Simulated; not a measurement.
Molecular dynamics of WH3OF5 (part 1 of 5)

- system: WH3OF5
- method: RKS B3LYP/def2-SVP

It belongs to a series of runs on one base structure; here: dynamics from the highest image of the converged band. Figures and captions count atoms from 1; the log counts them from 0 in places.

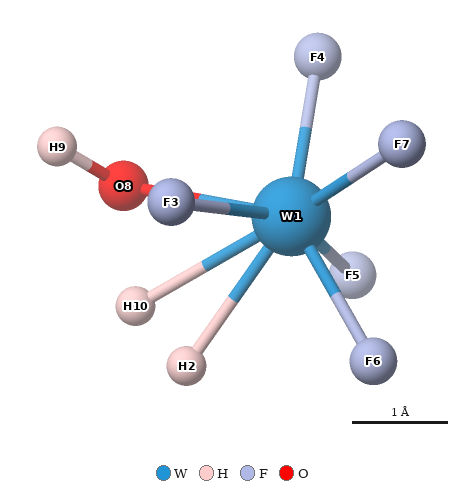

**Figure 1.** The starting structure (ball-and-stick view, seen at a tilt; atoms are numbered from 1 in the order of the input). Sticks mark near contacts. Bond lengths as drawn: F–W 1.85 to 1.87 Å, H–O 0.97 Å, H–W 1.94 to 2.02 Å and O–W 2.10 Å.

## Key numbers

```tsv
quantity	value
outcome	finished
mean temperature over the second half	1341 K
trajectory	200 steps, 100 fs
ensemble	nve
temperature in the input	100.0 K
time step	0.5 fs
potential energy (last step)	−17500.4954 eV
mean-field energy (last step)	−17500.4954 eV
largest force (length of the vector) (last step)	1.243 eV/Å
hardware	4 threads of Arm Neoverse V2, 24 GiB of memory available, shared host
wall time	8.6 min (CPU time 33 min)
peak memory	0.36 GiB
```

## Remarks

So short a trajectory is not equilibrated.

## Input
```yaml
crystal:
  periodic: [false, false, false]
  atoms:
    - { symbol: W, position_ang: [0.170764, 0.166683, -0.058288] }
    - { symbol: H, position_ang: [0.480818, -0.556253, 1.71613] }
    - { symbol: F, position_ang: [2.000549, -0.209254, -0.083443] }
    - { symbol: F, position_ang: [-0.119006, 1.810203, -0.890708] }
    - { symbol: F, position_ang: [-1.456228, 0.515181, 0.760293] }
    - { symbol: F, position_ang: [-0.421036, -1.608671, 0.037539] }
    - { symbol: F, position_ang: [0.229457, -0.325222, -1.855909] }
    - { symbol: O, position_ang: [0.903535, 1.543906, 1.353016] }
    - { symbol: H, position_ang: [1.853107, 1.718924, 1.246357] }
    - { symbol: H, position_ang: [0.764542, 0.320704, 1.863412] }
basis:
  gaussian: { orbitals: def2-SVP }
hamiltonian:
  xc: b3lyp
md:
  timestep: 0.5
  n_steps: 200
  ensemble: nve
  temperature: 100.0
  initial_velocities: maxwell_boltzmann
  seed: 11740
```

Launch command:
```bash
dft run input.yaml --threads 4 --pin off --max-ram 5120MiB --backend cpu --events-out ev --progress --plain --runs-dir out
```

## Log
```
Engine: dft, aarch64-unknown-linux-gnu
Functional definition: B3LYP
  parameter a0 = 0.2
  parameter ax = 0.72
  parameter ac = 0.81
  exchange = (1 - a0 - ax)*slater_x + ax*b88_x + a0*exact_x
  correlation = (1 - ac)*vwn_rpa_c + ac*lyp_c
1361 factors; integrals over basis functions are off by at most 4.2e-4 eV
mean field evaluation 1: about -17482.0839 eV, gradient 9.7e1 eV
mean field evaluation 2: about -17261.7277 eV, gradient 3.1e2 eV
mean field evaluation 4: about -17497.9901 eV, gradient 2.5e1 eV
mean field evaluation 8: about -17498.9995 eV, gradient 1.9e-1 eV
mean field evaluation 16: about -17499.0918 eV, gradient 5.6e-4 eV
mean field -17499.09180725 eV, -643.0797626061 hartree, gradient 2.2e-5 eV, S^2 0.000000; 0 other end points of the search recorded, 0 dependent functions left out
the calculation of the forces begins
reference -17499.09213141 eV, -643.0797745186 hartree; 35, 35 occupied and 96, 96 virtual orbitals, 1361 factors
md step     0: t =     0.00 fs  T =   100.0 K  F+E_penalty+E_count = -17499.09180725 eV  E_kin = 0.103408 eV  conserved = -17498.98839925 eV  (32 SCF iters)
these checks for a lower state are left out or cut short: starts, cluster_reference, orbital_swaps, neighbouring_geometries, increment
1361 factors; integrals over basis functions are off by at most 4.2e-4 eV
mean field -17499.09057453 eV, -643.0797173045 hartree, gradient 2.0e-5 eV, S^2 0.000000; 0 other end points of the search recorded, 0 dependent functions left out
the calculation of the forces begins
reference -17499.09089861 eV, -643.0797292142 hartree; 35, 35 occupied and 96, 96 virtual orbitals, 1361 factors
md step     1: t =     0.50 fs  T =    98.8 K  F+E_penalty+E_count = -17499.09057453 eV  E_kin = 0.102198 eV  conserved = -17498.98837622 eV  (36 SCF iters)
[... from here on the SCF iterations and repeated set-up lines of each step are left out, up to the last step ...]
md step     2: t =     1.00 fs  T =    95.7 K  F+E_penalty+E_count = -17499.08726719 eV  E_kin = 0.098958 eV  conserved = -17498.98830938 eV  (35 SCF iters)
md step     3: t =     1.50 fs  T =    91.6 K  F+E_penalty+E_count = -17499.08292974 eV  E_kin = 0.094699 eV  conserved = -17498.98823036 eV  (36 SCF iters)
md step     4: t =     2.00 fs  T =    87.6 K  F+E_penalty+E_count = -17499.07878133 eV  E_kin = 0.090601 eV  conserved = -17498.98818079 eV  (35 SCF iters)
md step     5: t =     2.50 fs  T =    84.5 K  F+E_penalty+E_count = -17499.07558984 eV  E_kin = 0.087405 eV  conserved = -17498.98818488 eV  (35 SCF iters)
md step     6: t =     3.00 fs  T =    82.3 K  F+E_penalty+E_count = -17499.07330209 eV  E_kin = 0.085068 eV  conserved = -17498.98823443 eV  (36 SCF iters)
md step     7: t =     3.50 fs  T =    80.1 K  F+E_penalty+E_count = -17499.07116595 eV  E_kin = 0.082871 eV  conserved = -17498.98829483 eV  (35 SCF iters)
md step     8: t =     4.00 fs  T =    77.3 K  F+E_penalty+E_count = -17499.06825281 eV  E_kin = 0.079924 eV  conserved = -17498.98832867 eV  (36 SCF iters)
md step     9: t =     4.50 fs  T =    73.2 K  F+E_penalty+E_count = -17499.06403152 eV  E_kin = 0.075714 eV  conserved = -17498.98831717 eV  (36 SCF iters)
md step    10: t =     5.00 fs  T =    68.1 K  F+E_penalty+E_count = -17499.05866507 eV  E_kin = 0.070398 eV  conserved = -17498.98826694 eV  (36 SCF iters)
md step    11: t =     5.50 fs  T =    62.6 K  F+E_penalty+E_count = -17499.05292113 eV  E_kin = 0.064719 eV  conserved = -17498.98820181 eV  (36 SCF iters)
md step    12: t =     6.00 fs  T =    57.7 K  F+E_penalty+E_count = -17499.04780851 eV  E_kin = 0.059659 eV  conserved = -17498.98814955 eV  (35 SCF iters)
md step    13: t =     6.50 fs  T =    54.2 K  F+E_penalty+E_count = -17499.04414236 eV  E_kin = 0.056012 eV  conserved = -17498.98813066 eV  (35 SCF iters)
md step    14: t =     7.00 fs  T =    52.3 K  F+E_penalty+E_count = -17499.04221720 eV  E_kin = 0.054065 eV  conserved = -17498.98815250 eV  (36 SCF iters)
md step    15: t =     7.50 fs  T =    51.7 K  F+E_penalty+E_count = -17499.04169206 eV  E_kin = 0.053485 eV  conserved = -17498.98820671 eV  (36 SCF iters)
md step    16: t =     8.00 fs  T =    51.7 K  F+E_penalty+E_count = -17499.04172325 eV  E_kin = 0.053452 eV  conserved = -17498.98827163 eV  (35 SCF iters)
md step    17: t =     8.50 fs  T =    51.2 K  F+E_penalty+E_count = -17499.04130981 eV  E_kin = 0.052991 eV  conserved = -17498.98831884 eV  (36 SCF iters)
md step    18: t =     9.00 fs  T =    49.7 K  F+E_penalty+E_count = -17499.03974388 eV  E_kin = 0.051421 eV  conserved = -17498.98832260 eV  (33 SCF iters)
md step    19: t =     9.50 fs  T =    47.1 K  F+E_penalty+E_count = -17499.03699344 eV  E_kin = 0.048717 eV  conserved = -17498.98827602 eV  (34 SCF iters)
md step    20: t =    10.00 fs  T =    44.1 K  F+E_penalty+E_count = -17499.03380205 eV  E_kin = 0.045604 eV  conserved = -17498.98819787 eV  (35 SCF iters)
md step    21: t =    10.50 fs  T =    41.8 K  F+E_penalty+E_count = -17499.03139175 eV  E_kin = 0.043265 eV  conserved = -17498.98812632 eV  (35 SCF iters)
md step    22: t =    11.00 fs  T =    41.4 K  F+E_penalty+E_count = -17499.03086916 eV  E_kin = 0.042770 eV  conserved = -17498.98809875 eV  (35 SCF iters)
md step    23: t =    11.50 fs  T =    43.1 K  F+E_penalty+E_count = -17499.03265995 eV  E_kin = 0.044533 eV  conserved = -17498.98812700 eV  (35 SCF iters)
md step    24: t =    12.00 fs  T =    46.6 K  F+E_penalty+E_count = -17499.03633461 eV  E_kin = 0.048146 eV  conserved = -17498.98818892 eV  (35 SCF iters)
md step    25: t =    12.50 fs  T =    51.0 K  F+E_penalty+E_count = -17499.04094104 eV  E_kin = 0.052697 eV  conserved = -17498.98824448 eV  (35 SCF iters)
md step    26: t =    13.00 fs  T =    55.5 K  F+E_penalty+E_count = -17499.04561384 eV  E_kin = 0.057353 eV  conserved = -17498.98826103 eV  (35 SCF iters)
md step    27: t =    13.50 fs  T =    59.8 K  F+E_penalty+E_count = -17499.05007961 eV  E_kin = 0.061849 eV  conserved = -17498.98823037 eV  (35 SCF iters)
md step    28: t =    14.00 fs  T =    64.4 K  F+E_penalty+E_count = -17499.05479922 eV  E_kin = 0.066631 eV  conserved = -17498.98816778 eV  (35 SCF iters)
md step    29: t =    14.50 fs  T =    70.2 K  F+E_penalty+E_count = -17499.06074025 eV  E_kin = 0.072640 eV  conserved = -17498.98810065 eV  (35 SCF iters)
md step    30: t =    15.00 fs  T =    78.2 K  F+E_penalty+E_count = -17499.06894853 eV  E_kin = 0.080892 eV  conserved = -17498.98805680 eV  (35 SCF iters)
md step    31: t =    15.50 fs  T =    89.0 K  F+E_penalty+E_count = -17499.08012029 eV  E_kin = 0.092068 eV  conserved = -17498.98805224 eV  (35 SCF iters)
md step    32: t =    16.00 fs  T =   102.7 K  F+E_penalty+E_count = -17499.09433989 eV  E_kin = 0.106251 eV  conserved = -17498.98808924 eV  (35 SCF iters)
md step    33: t =    16.50 fs  T =   118.8 K  F+E_penalty+E_count = -17499.11105216 eV  E_kin = 0.122899 eV  conserved = -17498.98815350 eV  (34 SCF iters)
md step    34: t =    17.00 fs  T =   136.4 K  F+E_penalty+E_count = -17499.12928790 eV  E_kin = 0.141069 eV  conserved = -17498.98821904 eV  (33 SCF iters)
md step    35: t =    17.50 fs  T =   154.6 K  F+E_penalty+E_count = -17499.14807643 eV  E_kin = 0.159821 eV  conserved = -17498.98825566 eV  (34 SCF iters)
md step    36: t =    18.00 fs  T =   172.8 K  F+E_penalty+E_count = -17499.16690980 eV  E_kin = 0.178666 eV  conserved = -17498.98824410 eV  (35 SCF iters)
md step    37: t =    18.50 fs  T =   191.3 K  F+E_penalty+E_count = -17499.18604186 eV  E_kin = 0.197855 eV  conserved = -17498.98818670 eV  (33 SCF iters)
md step    38: t =    19.00 fs  T =   211.1 K  F+E_penalty+E_count = -17499.20643128 eV  E_kin = 0.218318 eV  conserved = -17498.98811312 eV  (35 SCF iters)
md step    39: t =    19.50 fs  T =   233.3 K  F+E_penalty+E_count = -17499.22927331 eV  E_kin = 0.241206 eV  conserved = -17498.98806715 eV  (35 SCF iters)
md step    40: t =    20.00 fs  T =   258.4 K  F+E_penalty+E_count = -17499.25533210 eV  E_kin = 0.267252 eV  conserved = -17498.98807995 eV  (35 SCF iters)
md step    41: t =    20.50 fs  T =   286.6 K  F+E_penalty+E_count = -17499.28446828 eV  E_kin = 0.296319 eV  conserved = -17498.98814920 eV  (35 SCF iters)
md step    42: t =    21.00 fs  T =   316.6 K  F+E_penalty+E_count = -17499.31566795 eV  E_kin = 0.327426 eV  conserved = -17498.98824161 eV  (35 SCF iters)
md step    43: t =    21.50 fs  T =   347.4 K  F+E_penalty+E_count = -17499.34754603 eV  E_kin = 0.359231 eV  conserved = -17498.98831456 eV  (35 SCF iters)
md step    44: t =    22.00 fs  T =   377.8 K  F+E_penalty+E_count = -17499.37899825 eV  E_kin = 0.390657 eV  conserved = -17498.98834106 eV  (35 SCF iters)
md step    45: t =    22.50 fs  T =   407.4 K  F+E_penalty+E_count = -17499.40962912 eV  E_kin = 0.421309 eV  conserved = -17498.98831983 eV  (35 SCF iters)
md step    46: t =    23.00 fs  T =   436.6 K  F+E_penalty+E_count = -17499.43978217 eV  E_kin = 0.451511 eV  conserved = -17498.98827131 eV  (35 SCF iters)
md step    47: t =    23.50 fs  T =   466.1 K  F+E_penalty+E_count = -17499.47022875 eV  E_kin = 0.482003 eV  conserved = -17498.98822550 eV  (35 SCF iters)
md step    48: t =    24.00 fs  T =   496.6 K  F+E_penalty+E_count = -17499.50170261 eV  E_kin = 0.513494 eV  conserved = -17498.98820892 eV  (35 SCF iters)
md step    49: t =    24.50 fs  T =   528.2 K  F+E_penalty+E_count = -17499.53448353 eV  E_kin = 0.546249 eV  conserved = -17498.98823488 eV  (35 SCF iters)
md step    50: t =    25.00 fs  T =   560.8 K  F+E_penalty+E_count = -17499.56818461 eV  E_kin = 0.579886 eV  conserved = -17498.98829862 eV  (35 SCF iters)
md step    51: t =    25.50 fs  T =   593.2 K  F+E_penalty+E_count = -17499.60182560 eV  E_kin = 0.613448 eV  conserved = -17498.98837807 eV  (35 SCF iters)
md step    52: t =    26.00 fs  T =   624.5 K  F+E_penalty+E_count = -17499.63418599 eV  E_kin = 0.645746 eV  conserved = -17498.98843971 eV  (35 SCF iters)
md step    53: t =    26.50 fs  T =   653.6 K  F+E_penalty+E_count = -17499.66432851 eV  E_kin = 0.675876 eV  conserved = -17498.98845219 eV  (36 SCF iters)
md step    54: t =    27.00 fs  T =   680.5 K  F+E_penalty+E_count = -17499.69207209 eV  E_kin = 0.703667 eV  conserved = -17498.98840519 eV  (36 SCF iters)
md step    55: t =    27.50 fs  T =   705.8 K  F+E_penalty+E_count = -17499.71814077 eV  E_kin = 0.729821 eV  conserved = -17498.98831995 eV  (35 SCF iters)
md step    56: t =    28.00 fs  T =   730.7 K  F+E_penalty+E_count = -17499.74383015 eV  E_kin = 0.755588 eV  conserved = -17498.98824229 eV  (35 SCF iters)
md step    57: t =    28.50 fs  T =   756.3 K  F+E_penalty+E_count = -17499.77030547 eV  E_kin = 0.782089 eV  conserved = -17498.98821658 eV  (36 SCF iters)
md step    58: t =    29.00 fs  T =   783.0 K  F+E_penalty+E_count = -17499.79793055 eV  E_kin = 0.809674 eV  conserved = -17498.98825656 eV  (36 SCF iters)
md step    59: t =    29.50 fs  T =   810.1 K  F+E_penalty+E_count = -17499.82606602 eV  E_kin = 0.837731 eV  conserved = -17498.98833508 eV  (35 SCF iters)
md step    60: t =    30.00 fs  T =   836.6 K  F+E_penalty+E_count = -17499.85347730 eV  E_kin = 0.865073 eV  conserved = -17498.98840446 eV  (35 SCF iters)
md step    61: t =    30.50 fs  T =   861.3 K  F+E_penalty+E_count = -17499.87906454 eV  E_kin = 0.890638 eV  conserved = -17498.98842640 eV  (35 SCF iters)
md step    62: t =    31.00 fs  T =   883.9 K  F+E_penalty+E_count = -17499.90245274 eV  E_kin = 0.914060 eV  conserved = -17498.98839269 eV  (36 SCF iters)
md step    63: t =    31.50 fs  T =   905.0 K  F+E_penalty+E_count = -17499.92412984 eV  E_kin = 0.935805 eV  conserved = -17498.98832438 eV  (35 SCF iters)
md step    64: t =    32.00 fs  T =   925.3 K  F+E_penalty+E_count = -17499.94513425 eV  E_kin = 0.956878 eV  conserved = -17498.98825595 eV  (35 SCF iters)
md step    65: t =    32.50 fs  T =   946.1 K  F+E_penalty+E_count = -17499.96651810 eV  E_kin = 0.978300 eV  conserved = -17498.98821806 eV  (35 SCF iters)
md step    66: t =    33.00 fs  T =   967.7 K  F+E_penalty+E_count = -17499.98885860 eV  E_kin = 1.000631 eV  conserved = -17498.98822734 eV  (35 SCF iters)
md step    67: t =    33.50 fs  T =   990.0 K  F+E_penalty+E_count = -17500.01200336 eV  E_kin = 1.023724 eV  conserved = -17498.98827957 eV  (35 SCF iters)
md step    68: t =    34.00 fs  T =  1012.3 K  F+E_penalty+E_count = -17500.03513201 eV  E_kin = 1.046778 eV  conserved = -17498.98835361 eV  (35 SCF iters)
md step    69: t =    34.50 fs  T =  1033.5 K  F+E_penalty+E_count = -17500.05708941 eV  E_kin = 1.068670 eV  conserved = -17498.98841903 eV  (35 SCF iters)
md step    70: t =    35.00 fs  T =  1052.5 K  F+E_penalty+E_count = -17500.07686442 eV  E_kin = 1.088417 eV  conserved = -17498.98844755 eV  (35 SCF iters)
md step    71: t =    35.50 fs  T =  1069.2 K  F+E_penalty+E_count = -17500.09402536 eV  E_kin = 1.105599 eV  conserved = -17498.98842650 eV  (35 SCF iters)
md step    72: t =    36.00 fs  T =  1083.6 K  F+E_penalty+E_count = -17500.10890821 eV  E_kin = 1.120540 eV  conserved = -17498.98836812 eV  (35 SCF iters)
md step    73: t =    36.50 fs  T =  1096.7 K  F+E_penalty+E_count = -17500.12242669 eV  E_kin = 1.134120 eV  conserved = -17498.98830649 eV  (35 SCF iters)
md step    74: t =    37.00 fs  T =  1109.5 K  F+E_penalty+E_count = -17500.13554858 eV  E_kin = 1.147270 eV  conserved = -17498.98827901 eV  (35 SCF iters)
md step    75: t =    37.50 fs  T =  1122.2 K  F+E_penalty+E_count = -17500.14871346 eV  E_kin = 1.160408 eV  conserved = -17498.98830532 eV  (34 SCF iters)
md step    76: t =    38.00 fs  T =  1134.5 K  F+E_penalty+E_count = -17500.16154290 eV  E_kin = 1.173171 eV  conserved = -17498.98837194 eV  (32 SCF iters)
md step    77: t =    38.50 fs  T =  1145.6 K  F+E_penalty+E_count = -17500.17304166 eV  E_kin = 1.184599 eV  conserved = -17498.98844237 eV  (34 SCF iters)
md step    78: t =    39.00 fs  T =  1154.3 K  F+E_penalty+E_count = -17500.18215606 eV  E_kin = 1.193677 eV  conserved = -17498.98847885 eV  (34 SCF iters)
md step    79: t =    39.50 fs  T =  1160.3 K  F+E_penalty+E_count = -17500.18834160 eV  E_kin = 1.199876 eV  conserved = -17498.98846571 eV  (34 SCF iters)
md step    80: t =    40.00 fs  T =  1163.7 K  F+E_penalty+E_count = -17500.19181085 eV  E_kin = 1.203398 eV  conserved = -17498.98841314 eV  (34 SCF iters)
md step    81: t =    40.50 fs  T =  1165.3 K  F+E_penalty+E_count = -17500.19338958 eV  E_kin = 1.205044 eV  conserved = -17498.98834587 eV  (34 SCF iters)
md step    82: t =    41.00 fs  T =  1166.1 K  F+E_penalty+E_count = -17500.19413541 eV  E_kin = 1.205845 eV  conserved = -17498.98829034 eV  (34 SCF iters)
md step    83: t =    41.50 fs  T =  1166.9 K  F+E_penalty+E_count = -17500.19493149 eV  E_kin = 1.206669 eV  conserved = -17498.98826214 eV  (34 SCF iters)
md step    84: t =    42.00 fs  T =  1168.1 K  F+E_penalty+E_count = -17500.19622374 eV  E_kin = 1.207957 eV  conserved = -17498.98826644 eV  (34 SCF iters)
md step    85: t =    42.50 fs  T =  1169.8 K  F+E_penalty+E_count = -17500.19794618 eV  E_kin = 1.209650 eV  conserved = -17498.98829614 eV  (34 SCF iters)
md step    86: t =    43.00 fs  T =  1171.4 K  F+E_penalty+E_count = -17500.19963513 eV  E_kin = 1.211301 eV  conserved = -17498.98833448 eV  (34 SCF iters)
md step    87: t =    43.50 fs  T =  1172.4 K  F+E_penalty+E_count = -17500.20069937 eV  E_kin = 1.212341 eV  conserved = -17498.98835829 eV  (34 SCF iters)
md step    88: t =    44.00 fs  T =  1172.5 K  F+E_penalty+E_count = -17500.20078486 eV  E_kin = 1.212438 eV  conserved = -17498.98834640 eV  (34 SCF iters)
md step    89: t =    44.50 fs  T =  1171.9 K  F+E_penalty+E_count = -17500.20010148 eV  E_kin = 1.211810 eV  conserved = -17498.98829115 eV  (34 SCF iters)
md step    90: t =    45.00 fs  T =  1171.4 K  F+E_penalty+E_count = -17500.19952918 eV  E_kin = 1.211321 eV  conserved = -17498.98820853 eV  (34 SCF iters)
md step    91: t =    45.50 fs  T =  1172.3 K  F+E_penalty+E_count = -17500.20036245 eV  E_kin = 1.212228 eV  conserved = -17498.98813439 eV  (34 SCF iters)
md step    92: t =    46.00 fs  T =  1175.6 K  F+E_penalty+E_count = -17500.20375490 eV  E_kin = 1.215649 eV  conserved = -17498.98810565 eV  (34 SCF iters)
md step    93: t =    46.50 fs  T =  1181.8 K  F+E_penalty+E_count = -17500.21016401 eV  E_kin = 1.222030 eV  conserved = -17498.98813420 eV  (34 SCF iters)
md step    94: t =    47.00 fs  T =  1190.4 K  F+E_penalty+E_count = -17500.21916685 eV  E_kin = 1.230967 eV  conserved = -17498.98819938 eV  (34 SCF iters)
md step    95: t =    47.50 fs  T =  1200.6 K  F+E_penalty+E_count = -17500.22976777 eV  E_kin = 1.241505 eV  conserved = -17498.98826278 eV  (33 SCF iters)
md step    96: t =    48.00 fs  T =  1211.4 K  F+E_penalty+E_count = -17500.24097951 eV  E_kin = 1.252687 eV  conserved = -17498.98829258 eV  (34 SCF iters)
md step    97: t =    48.50 fs  T =  1222.4 K  F+E_penalty+E_count = -17500.25231331 eV  E_kin = 1.264033 eV  conserved = -17498.98828012 eV  (34 SCF iters)
md step    98: t =    49.00 fs  T =  1233.7 K  F+E_penalty+E_count = -17500.26393267 eV  E_kin = 1.275695 eV  conserved = -17498.98823744 eV  (34 SCF iters)
md step    99: t =    49.50 fs  T =  1245.8 K  F+E_penalty+E_count = -17500.27647050 eV  E_kin = 1.288281 eV  conserved = -17498.98818976 eV  (34 SCF iters)
md step   100: t =    50.00 fs  T =  1259.6 K  F+E_penalty+E_count = -17500.29064388 eV  E_kin = 1.302481 eV  conserved = -17498.98816318 eV  (34 SCF iters)
md step   101: t =    50.50 fs  T =  1275.2 K  F+E_penalty+E_count = -17500.30684405 eV  E_kin = 1.318668 eV  conserved = -17498.98817607 eV  (34 SCF iters)
md step   102: t =    51.00 fs  T =  1292.6 K  F+E_penalty+E_count = -17500.32484453 eV  E_kin = 1.336612 eV  conserved = -17498.98823295 eV  (34 SCF iters)
md step   103: t =    51.50 fs  T =  1310.7 K  F+E_penalty+E_count = -17500.34373703 eV  E_kin = 1.355417 eV  conserved = -17498.98831967 eV  (34 SCF iters)
md step   104: t =    52.00 fs  T =  1328.5 K  F+E_penalty+E_count = -17500.36216087 eV  E_kin = 1.373755 eV  conserved = -17498.98840542 eV  (34 SCF iters)
md step   105: t =    52.50 fs  T =  1344.5 K  F+E_penalty+E_count = -17500.37878571 eV  E_kin = 1.390331 eV  conserved = -17498.98845464 eV  (34 SCF iters)
md step   106: t =    53.00 fs  T =  1358.1 K  F+E_penalty+E_count = -17500.39286077 eV  E_kin = 1.404415 eV  conserved = -17498.98844547 eV  (34 SCF iters)
md step   107: t =    53.50 fs  T =  1369.5 K  F+E_penalty+E_count = -17500.40453962 eV  E_kin = 1.416154 eV  conserved = -17498.98838608 eV  (34 SCF iters)
md step   108: t =    54.00 fs  T =  1379.4 K  F+E_penalty+E_count = -17500.41473932 eV  E_kin = 1.426424 eV  conserved = -17498.98831514 eV  (34 SCF iters)
md step   109: t =    54.50 fs  T =  1388.9 K  F+E_penalty+E_count = -17500.42454067 eV  E_kin = 1.436260 eV  conserved = -17498.98828104 eV  (34 SCF iters)
md step   110: t =    55.00 fs  T =  1398.5 K  F+E_penalty+E_count = -17500.43445602 eV  E_kin = 1.446146 eV  conserved = -17498.98830976 eV  (34 SCF iters)
md step   111: t =    55.50 fs  T =  1407.7 K  F+E_penalty+E_count = -17500.44403464 eV  E_kin = 1.455647 eV  conserved = -17498.98838769 eV  (34 SCF iters)
```
